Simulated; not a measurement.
System: CrGa₇P₈ (defect cell), 16 atoms in the cell, cell charge +2 e.

```
Cr Ga P
1.0
     0.00000    5.48655    5.48655
     5.48655    0.00000    5.48655
     5.48655    5.48655    0.00000
Cr Ga P
1 7 8
Direct
  0.00000 0.00000 0.00000
  0.00000 0.00000 0.50000
  0.00000 0.50000 0.00000
  0.00000 0.50000 0.50000
  0.50000 0.00000 0.00000
  0.50000 0.00000 0.50000
  0.50000 0.50000 0.00000
  0.50000 0.50000 0.50000
  0.12380 0.12380 0.12380
  0.12380 0.12380 0.62861
  0.12380 0.62861 0.12380
  0.12500 0.62500 0.62500
  0.62861 0.12380 0.12380
  0.62500 0.12500 0.62500
  0.62500 0.62500 0.12500
  0.62500 0.62500 0.62500
```

Level of theory: DFT with r2SCAN, PAW plane waves, Ueff = 6.62 eV on Cr d, spin-polarised, 4×4×4 k mesh, 500 eV cutoff, Fermi-Dirac smearing of 0.1 eV.

Predict the main features of the density of states.

It is a metal. The density of states at the Fermi level isn't well fixed here: it changes fast, and within 0.3 eV it runs from 2.4 to 8 per eV and cell. By projected weight, the states within 0.3 eV of the Fermi level are P (75 %) and Ga (15 %). The two spin channels differ: the cell has a net moment of 2.7 μB, with spin up in the majority. Local moments are larger (5.5 μB in all) and partly cancel.

The atoms aren't at rest in this cell (largest force 1.4 eV/Å), so the relaxed material can differ. The cell carries a charge of +2 e on a uniform background.

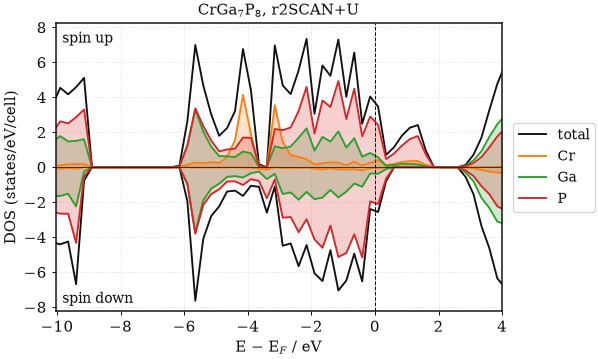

Density of states. Energies are counted from the Fermi level. The partial curves are projected on Löwdin-orthogonalised atomic shells. Spin-down states are drawn negative.

The run behind this (16 atoms in its input) took 4.1 min on 2 threads (processor not recorded). The program was a development build.
